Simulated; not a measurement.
# Pd(100) + 4 layers Ag(100) / 4.0 Å vacuum / Pd(100) under bias

How does Pd(100) + 4 layers Ag(100) / 4.0 Å vacuum / Pd(100) conduct as the bias rises, and where does the voltage fall?

Program: an electronic-structure code. Level of theory: plane-wave DFT, PBE, PAW files; density and current solved under bias between two reservoirs (Landauer), atoms on ideal sites; PAW set soft_1. Results are calculated unless marked as measured.

## (1) Set-up

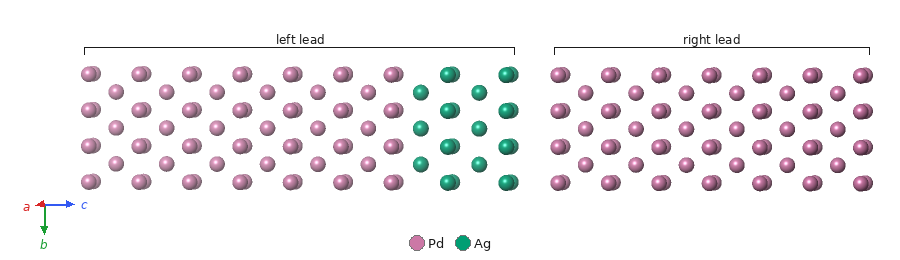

The cell as given, from the side, with the c axis across the page (palladium pink, silver teal). 1×3×1 cells are drawn. Some periodic images of atoms are drawn too.

The cell holds 30 atoms: 26 Pd and 4 Ag. Cell: a = 2.751 Å, b = 2.751 Å, c = 73.541 Å, α = 90.0°, β = 90.0°, γ = 90.0°. It derives from Pd and Ag. Regions: left lead, 17 atoms (13 Pd and 4 Ag); right lead, 13 atoms (13 Pd). Vacuum lies along c.

## (2) The bias sweep

The density is solved on a 7×7 mesh with one point along the slab's normal, since vacuum closes the cell; the transmission takes a finer 16×16 mesh, because tunnelling weighs small parts of the zone. The current is taken at 300 K, and the energy step of 0.036 eV resolves that Fermi function; the density is filled with the wider smearing of 0.1 eV, which the coarser mesh needs. The outer part of each lead acts as a reservoir. Both signs of the bias are run because the two electrodes differ.

Contents of input.yaml:

```yaml
crystal:
  lattice:
    - [2.7505039575, 0.0, 0.0]
    - [0.0, 2.7505039575, 0.0]
    - [0.0, 0.0, 73.5412375083]
  atoms:
    - { symbol: Pd, position: [0.0, 0.0, 0.0951846914] }
    - { symbol: Pd, position: [0.5, 0.5, 0.1216310781] }
    - { symbol: Pd, position: [0.0, 0.0, 0.1480774647] }
    - { symbol: Pd, position: [0.5, 0.5, 0.1745238513] }
    - { symbol: Pd, position: [0.0, 0.0, 0.2009702379] }
    - { symbol: Pd, position: [0.5, 0.5, 0.2274166246] }
    - { symbol: Pd, position: [0.0, 0.0, 0.2538630112] }
    - { symbol: Pd, position: [0.5, 0.5, 0.2803093978] }
    - { symbol: Pd, position: [0.0, 0.0, 0.3067557844] }
    - { symbol: Pd, position: [0.5, 0.5, 0.3332021711] }
    - { symbol: Pd, position: [0.0, 0.0, 0.3596485577] }
    - { symbol: Pd, position: [0.5, 0.5, 0.3860949443] }
    - { symbol: Pd, position: [0.0, 0.0, 0.4125413309] }
    - { symbol: Ag, position: [0.5, 0.5, 0.4410935089] }
    - { symbol: Ag, position: [0.0, 0.0, 0.4717514782] }
    - { symbol: Ag, position: [0.5, 0.5, 0.5024094475] }
    - { symbol: Ag, position: [0.0, 0.0, 0.5330674168] }
    - { symbol: Pd, position: [0.0, 0.0, 0.5874586691] }
    - { symbol: Pd, position: [0.5, 0.5, 0.6139050557] }
    - { symbol: Pd, position: [0.0, 0.0, 0.6403514423] }
    - { symbol: Pd, position: [0.5, 0.5, 0.6667978289] }
    - { symbol: Pd, position: [0.0, 0.0, 0.6932442156] }
    - { symbol: Pd, position: [0.5, 0.5, 0.7196906022] }
    - { symbol: Pd, position: [0.0, 0.0, 0.7461369888] }
    - { symbol: Pd, position: [0.5, 0.5, 0.7725833754] }
    - { symbol: Pd, position: [0.0, 0.0, 0.7990297621] }
    - { symbol: Pd, position: [0.5, 0.5, 0.8254761487] }
    - { symbol: Pd, position: [0.0, 0.0, 0.8519225353] }
    - { symbol: Pd, position: [0.5, 0.5, 0.8783689219] }
    - { symbol: Pd, position: [0.0, 0.0, 0.9048153086] }
kpoints:
  mp_grid: { grid: [7, 7, 1] }
hamiltonian:
  xc: pbe
  pseudopotentials: { kind: paw, paw: { folder: soft_1 } }
scf:
  occupations: { method: fermi_dirac, width: 0.1 }
  max_iter: 80
output:
  current_voltage:
    leads: [[5, 7], [22, 24]]
    bias: [0.5, -0.5, 1.0, -1.0]
    kmesh: [16, 16]
    de: 0.036
    electrode_ends: [16, 17]
  write_potential: true
  write_density: true
  volumetric_format: npy
  elf: true
```

Started as:

```sh
$ dft run input.yaml --threads 4 --pin off --max-ram 15360MiB --backend cpu --events-out ev --progress --plain --runs-dir out
```

Numbers of over 12 decimals in the logs are rounded to 6 here.

Log:

```text
Engine: dft, x86_64-unknown-linux-gnu
Pseudopotentials: kind: paw
Pseudopotential: Pd, paw, valence charge 18, recommended cutoff 420 eV (normal), soft_1/Pd.paw
Pseudopotential: Ag, paw, valence charge 19, recommended cutoff 420 eV (normal), soft_1/Ag.paw
Functional definition: PBE
  parameter kappa = 0.804
  parameter beta = 0.066725
  exchange = pbe_x(kappa = kappa, mu = beta*pi^2/3)
  correlation = pbe_c(beta = beta)
Crystal: 30 atoms, lattice volume = 556.359 Å³
Basis set: ecut = 420 eV, 11105 PW (Γ)
Bands: 327, of which v1, the nominal top of the filled ones, is band 272 counted from 1 (271 counted from 0)
Symmetry: 8 space group operations
Space group: P4mm (ITA 99), of the structure as read, at distance tolerance 8.2e-5 Å
k-points: 10 of 49
Non-local potential: Pd, projectors of the file, l = 0: 2, l = 1: 2, l = 2: 2, l = 3: 1
Non-local potential: Ag, projectors of the file, l = 0: 3, l = 1: 2, l = 2: 2, l = 3: 1
PAW form: soft (Blöchl's): semilocal exchange-correlation on the pseudo side does not see the compensation charge
PAW one-centre angular grid: Pd, 590 points (default); XC on 64 Gauss nodes
PAW one-centre angular grid: Ag, 590 points (default); XC on 64 Gauss nodes
Initial density: superposition of atomic densities (neutral atoms: chi_scale 0, normalization atom)
Initial wavefunctions: pseudopotential atomic-orbital guess
Functional: x = pbe(κ = 0.804, μ = 0.219515), c = pbe(β = 0.066725)
SCF iter   1: F=—  HF=-211683.739571 eV  |F-HF|=—  |Δ(HF+E_count)|=         —  Δρ=1.40e-1  dr2=5.99e2  ethr=3.10e-3  ⟨swp⟩=5.3  Hψ=11209  notcnv=0  defer=171
preconditioner: auto → LDOS  [metal: Δε(μ)=0.027 eV  Ē_g=8.088 eV  σ=0.100 eV  W_gap=0.07  n_scr=202 (ndim 8)  ℏωp=27.4 eV  f_vac=0.178  D(μ)=52.92/eV (n_scr^D=664)  β→1.0]
SCF iter   2: F=—  HF=-211699.658386 eV  |F-HF|=—  |Δ(HF+E_count)|=    1.59e1  Δρ=1.77e-1  dr2=1.62e2  ethr=3.10e-3  ⟨swp⟩=3.1  Hψ=8322  notcnv=0  defer=277
SCF iter   3: F=—  HF=-211657.144077 eV  |F-HF|=—  |Δ(HF+E_count)|=    4.25e1  Δρ=2.47e-2  dr2=2.51e1  ethr=3.10e-3  ⟨swp⟩=2.2  Hψ=6670  notcnv=0  defer=342
SCF iter   4: F=—  HF=-211656.392343 eV  |F-HF|=—  |Δ(HF+E_count)|=   7.52e-1  Δρ=7.00e-3  dr2=3.15e0  ethr=3.10e-3  ⟨swp⟩=2.1  Hψ=4005  notcnv=0  defer=312
SCF iter   5: F=—  HF=-211656.275536 eV  |F-HF|=—  |Δ(HF+E_count)|=   1.17e-1  Δρ=2.27e-3  dr2=8.31e-1  ethr=5.78e-4  ⟨swp⟩=2.1  Hψ=4666  notcnv=0  defer=312
SCF iter   6: F=—  HF=-211656.263900 eV  |F-HF|=—  |Δ(HF+E_count)|=   1.16e-2  Δρ=8.61e-4  dr2=8.81e-2  ethr=1.53e-4  ⟨swp⟩=2.0  Hψ=3213  notcnv=0  defer=312
SCF iter   7: F=—  HF=-211656.262620 eV  |F-HF|=—  |Δ(HF+E_count)|=   1.28e-3  Δρ=5.13e-4  dr2=8.72e-3  ethr=1.62e-5  ⟨swp⟩=2.0  Hψ=4097  notcnv=0  defer=312
[...]
bias -1 V, iteration 21: dr2 1.66e-7 eV, mean Fermi level 14.7633 eV
bias -1 V, iteration 22: dr2 2.46e-7 eV, mean Fermi level 14.7633 eV
bias -1 V, iteration 23: dr2 3.80e-8 eV, mean Fermi level 14.7633 eV
transmission: 230 of 2295 steps passed
transmission: 459 of 2295 steps passed
[...]
transmission: 2295 of 2295 steps passed
WARN: The output density's exchange-correlation potential varies sharply where the density is thin. Do not read a vacuum level from v_tot or v_xc, or from such a field of the output density. On a cell that repeats whose density bears no net charge and no dipole along the vacuum's axis use v_es (v_loc + v_h of the components); under efield.dipole_correction with no amplitude use v_es + v_field, which holds any externa [...]
SCF converged after 14 iterations
Free energy (F): -211656.261254 eV
Harris-Foulkes:  -211656.261254 eV  (|F-HF|=5.01e-8)
Internal energy: -211654.581402 eV  (E = F + TS)
E sigma→0 (E₀):  -211655.421328 eV
Entropy (-TS):   -1.679851 eV (-55.995 meV/atom)
Fermi energy:    14.719090 eV
--- Per-component energies (eV) ---
  E_band       = -7046.622774
  E_kinetic    = 13543.182701
  E_local      = -1025297.988692  (includes V_loc(G=0)·N_el)
  E_nonlocal   = 9767.149978
  E_hartree    = 506699.383992
  E_xc         = -4238.440335
  E_vxc        = -5360.843630  (∫ρ·V_xc dr)
  E_paw        = -114906.403427  (= ΣΔE_a)
  E_vpaw       = -13096.876910  (= ΣTr[D̂ρ^β])
  E_aug_tail   = 0.007804  (compensation charges beyond the density's cutoff)
  E_ewald      = 402778.526576
  E_smearing   = -1.679851  (= −TS)
  E_closure    = 0.000000  (closes the sum)
  Σ components = -211656.261254   (vs F -211656.261254, Δ=0.00e0)
--- Band table (eV; the first three rows and the last of 10) ---
  k-point 0: bands = [... 268 lower, 14.3508, 14.3508, 14.3762, 14.4591, 14.4934, 14.5017, 14.5503, 14.5822, ... 51 higher]
  k-point 1: bands = [... 268 lower, 14.1518, 14.1543, 14.1569, 14.2619, 14.3151, 14.3476, 14.3898, 14.4541, ... 51 higher]
  k-point 2: bands = [... 268 lower, 14.2637, 14.3063, 14.4268, 14.4526, 14.4766, 14.4833, 14.5034, 14.5625, ... 51 higher]
  k-point 9: bands = [... 268 lower, 15.0676, 15.0693, 16.4848, 17.1315, 17.1611, 17.5205, 17.7126, 18.0029, ... 51 higher]
--- Current–voltage curve ---
  leads      : [5, 7] from 7.00 to 30.34 and [22, 24] from 43.20 to 66.54 Å, reservoirs outside 21.85 and 51.69
  electrodes : end at 39.20 and 43.20 Å
  density    : 362 bands, filled at a thermal energy of 1.000e-1 eV; current at 300 K
  bias (V)   current (A)   every other point   every other energy   edges, levels   drop (V)   electrons moved   misfit (meV)   iterations
        +0      0.0000e0            0.0000e0             0.0000e0        0.0000e0     +0.000            0.00e0           41.7   10
      +0.5     8.9771e-6           8.7215e-6            8.9704e-6       2.8185e-8     +0.472           9.16e-3           45.1   16
      -0.5    -9.9290e-6          -1.0222e-5           -9.9036e-6       9.0075e-8     -0.463          -7.08e-3           46.0   13
        +1     1.7684e-5           1.7346e-5            1.7740e-5       3.8742e-8     +0.939           1.85e-2           54.9   22
        -1    -2.0926e-5          -2.1457e-5           -2.0949e-5       8.4560e-8     -0.922          -1.26e-2           59.3   23
  At 0 V the conductance is 1.8858e-5 S, 2.4927e14 S/m².
```

The job ended after 22 min (4 threads of Intel Xeon Platinum 8375C at 2.90GHz (Ice Lake), shared host; peak memory 5.2 GiB; 72 min of CPU time).

Reading the cycles: dr2 is the Hartree energy of the density residual (eV), the measure of convergence; HF is the Harris–Foulkes estimate of the energy, which meets the free energy F at convergence.

Numbers from this step:

- free energy: -211656.2613 eV
- energy at zero smearing: -211655.4213 eV
- Fermi energy: 14.72 eV
- conductance at 0 V: 2.49e14 S/m²
- conductance at 0 V per cell: 0.2434 G₀
- current at 0.5 V: 8.98e-6 A
- voltage drop at 0.5 V: 0.4720 V
- current at -0.5 V: -9.93e-6 A
- voltage drop at -0.5 V: -0.4629 V
- current at 1 V: 1.77e-5 A
- voltage drop at 1 V: 0.9389 V
- current at -1 V: -2.09e-5 A
- voltage drop at -1 V: -0.9217 V
- cell area: 7.565 Å²
- I/V at the lowest positive bias, per cell: 0.2317 G₀

Cell area 7.565 Å². Table of current through one cell, I by bias:

```csv
bias (V),"current through one cell, I (μA)"
-1.000,-20.9
-0.500,-9.93
0.000,0
0.500,8.98
1.000,17.7
```

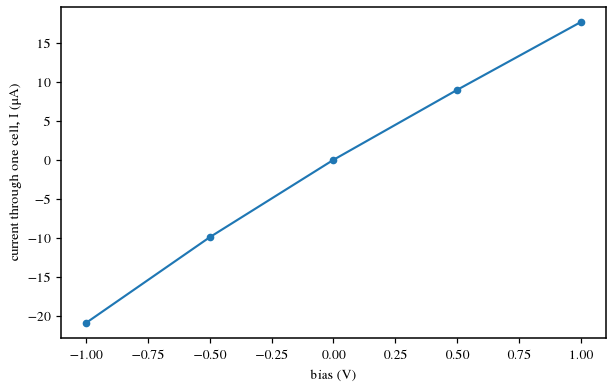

Current through one cell, I, plotted against bias.

Curves for up to five of the biases; the window between the two Fermi levels is ±V/2. The transmission per spin, zone mean by energy, zero at the mean Fermi level; read off at these points:

```csv
energy (eV),0 V,0.5 V,-0.5 V,1 V,-1 V
-0.65,-,-,-,0.212,0.255
-0.60,-,-,-,0.198,0.238
-0.43,-,0.239,0.308,0.178,0.223
-0.40,-,0.202,0.278,0.186,0.267
-0.20,0.270,0.224,0.275,0.224,0.284
0.00,0.243,0.231,0.261,0.238,0.287
0.04,0.253,0.237,0.258,0.247,0.276
0.20,0.244,0.246,0.239,0.235,0.270
0.25,0.241,0.253,0.244,0.247,0.254
0.40,-,0.238,0.252,0.252,0.246
0.50,-,0.274,0.257,0.258,0.254
0.60,-,-,-,0.257,0.256
```

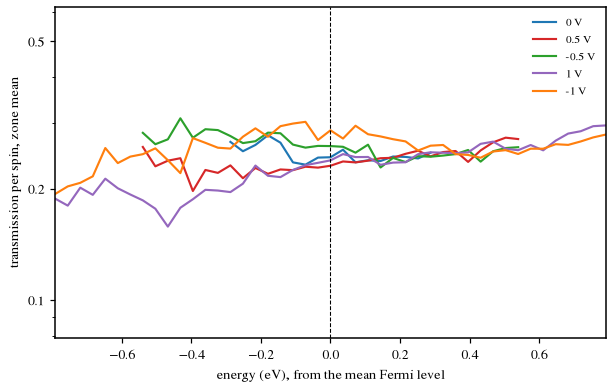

Transmission per spin, zone mean against energy.

Table of open channels of the leads at 0 V, zone mean by energy, zero at the Fermi level:

```csv
energy (eV),channels left,channels right
-0.288,2.38,2.36
-0.252,2.34,2.42
-0.216,2.25,2.27
-0.180,2.30,2.30
-0.144,2.23,2.27
-0.108,2.06,2.06
-0.072,1.93,1.95
-0.036,1.61,1.60
0.000,1.38,1.44
0.036,1.21,1.21
0.072,1.02,1.04
0.108,1.00,1.04
0.144,0.973,0.973
0.180,1.02,1.02
0.216,0.863,0.863
0.252,0.738,0.785
0.288,0.676,0.676
```

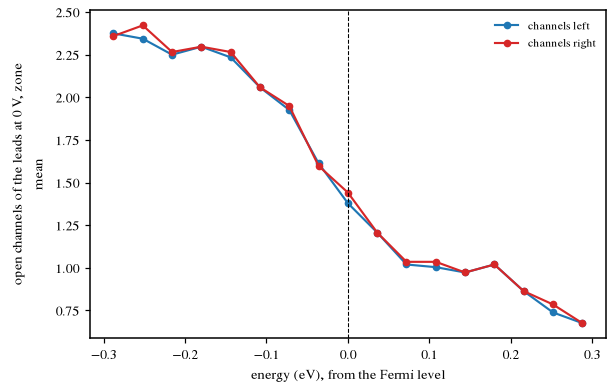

Open channels of the leads at 0 V, zone mean against energy.

The Hartree potential energy less that at 0 V, planar mean by z:

```csv
z (Å),0.5 V (eV),-0.5 V (eV),1 V (eV),-1 V (eV)
0,-0.0241,0.0212,-0.0477,0.0428
5,0.198,-0.201,0.396,-0.399
10,0.223,-0.229,0.448,-0.455
15,0.219,-0.225,0.440,-0.446
20,0.208,-0.215,0.413,-0.428
25,0.212,-0.217,0.420,-0.432
30,0.208,-0.202,0.404,-0.405
35,0.199,-0.147,0.401,-0.295
40,0.159,-0.102,0.326,-0.199
45,-0.261,0.240,-0.523,0.455
50,-0.258,0.240,-0.514,0.478
55,-0.267,0.252,-0.532,0.509
60,-0.267,0.259,-0.532,0.523
65,-0.274,0.268,-0.548,0.538
70,-0.185,0.181,-0.368,0.361
```

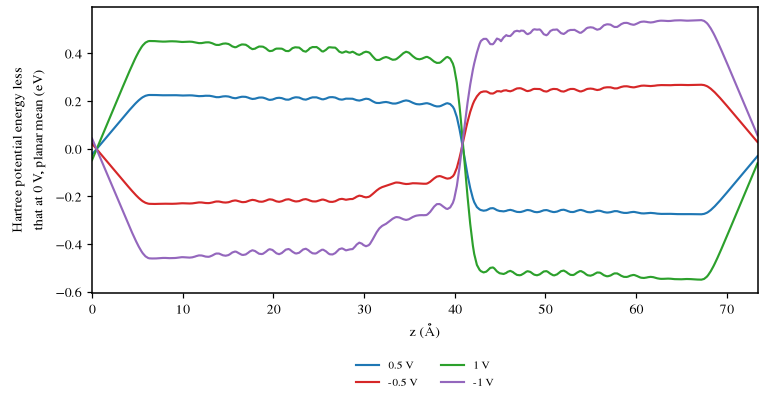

Hartree potential energy less that at 0 V, planar mean against z.

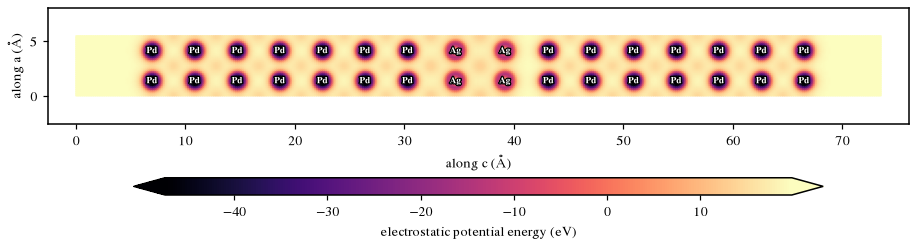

Electrostatic potential energy in the ca plane at fractional y = 0.000, with atoms of Pd and Ag within 0.2 Å of it. With pseudopotentials it is smooth inside the atoms' cores, unlike the true potential. The map starts off the cell's origin, so that atoms lie inside it.

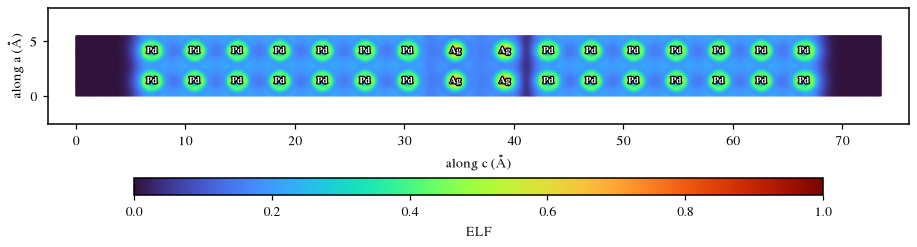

ELF in the ca plane at fractional y = 0.000, with atoms of Pd and Ag within 0.2 Å of it. It is the smooth field of the valence electrons, not physical close to the nuclei. The map starts off the cell's origin, so that atoms lie inside it.

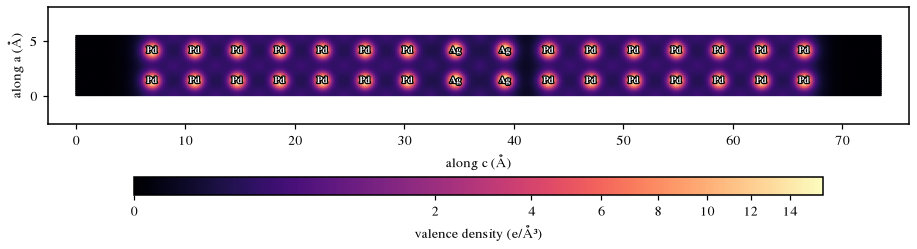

Valence density in the ca plane at fractional y = 0.000, with atoms of Pd and Ag within 0.2 Å of it. It is the smooth field of the valence electrons, not physical close to the nuclei. The map starts off the cell's origin, so that atoms lie inside it. The colour scale is stretched toward low values.

The biased cycles converged, and the potential of a lead differs from one period to the next by at most 59 meV, more than the few hundredths of an eV wanted.

By hand: at 1 V the transmission averages 0.227 per spin between −V/2 and V/2, so I ≈ G0 T V = 7.748×10⁻⁵ S × 0.227 × 1 V = 1.8e-5 A, against 1.8e-5 A from the program's sum.

## (3) Differences of the sweep

This step: plane-wave DFT, PBE, PAW files; density and current solved under bias between two reservoirs (Landauer), differences of the sweep; PAW set soft_1.

dI/dV by differences against bias:

```csv
bias (V),dI/dV by differences (G0 a cell)
-0.750,0.284
-0.250,0.256
0.250,0.232
0.750,0.225
```

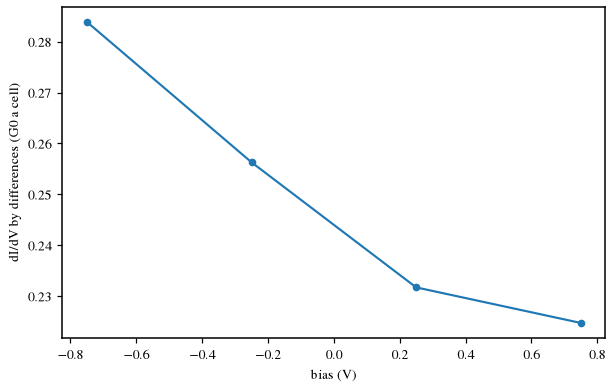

dI/dV by differences against bias.

Rectification, by row:

```csv
|V| (V),I(+V) / |I(-V)|
0.5,0.9041
1,0.8451
```

## (4) Summary of results

```yaml
conductance_at_0_v: 2.5e14 S/m²
current_density_at_minus_1_v: -2.77e14 A/m²
current_density_at_minus_0p5_v: -1.31e14 A/m²
current_density_at_0p5_v: 1.19e14 A/m²
current_density_at_1_v: 2.34e14 A/m²
voltage_drop_at_1_v: 0.939 V
```

The junction passes 2.3e14 A/m² at 1 V and has a conductance of 2.5e14 S/m² at 0 V. With 0.24 G0 per surface cell the junction lies between tunnelling and contact. 93.9 % of the bias falls between the cuts in the two leads at 1 V, the rest at the reservoirs. From 0.5 to 1 V in size, I/V changes by a factor of 0.98 on the positive branch (near linear) and 1.1 on the negative one (near linear). At ±1 V the current is 1.2 times larger when the upper lead has the higher Fermi level, and the half mesh gives the same sense (1.2). The leads' potential fails to repeat by up to 59 meV, more than the few hundredths of an eV wanted. On every other k-point the current differs by up to 3.0 % (at -0.5 V), a sign, though no proof, that the mesh serves. Ag(100) is compressed by 4.8 % in plane to fit Pd(100), at its own atomic volume.

[Logs are printed without paths, hosts, clocks, repeated set-up lines and the standing remarks that a program may print on its own settings, such as how far it seeks lower states.]

[Hosts, paths, dates, database ids (printed as entryN), source tags and the programs' standing remarks are cut or masked in the printed files.]
